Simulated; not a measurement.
# The potential across Ni(221)

A slab of Ni(221) between vacuum on both sides (PBE-D3(BJ), 24 × 8 k-points in the plane). The curve is the electrostatic potential energy of an electron, averaged over planes parallel to the surface; zero is the Fermi level.

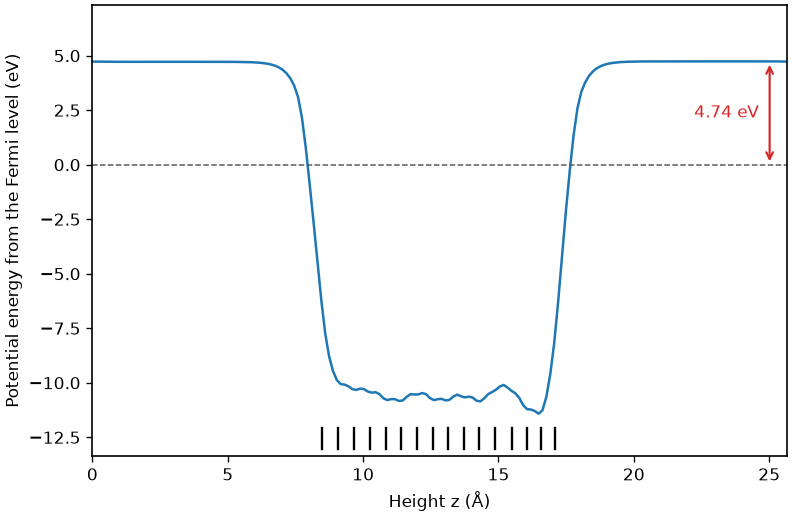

Away from the slab the potential is flat, and its height above the Fermi level is the work function: 4.74 eV on the upper face and 4.72 eV on the lower one. The ticks at the foot mark the 16 atomic layers, 8.6 Å from the first to the last. Near the lower face the layers keep the bulk's spacing, near the upper one they are relaxed. Near the atoms the curve depends on how their cores are smoothed; only its flat parts count here.

Unless a measurement is named, the values are calculated.

The run (SCF and DOS, PBE-D3(BJ), spin-polarised, Ni, 16 atoms, k-mesh 24×8×1, cutoff 420 eV) took 19 min on 4 threads of AMD EPYC 7R13 (Zen 3), shared host.
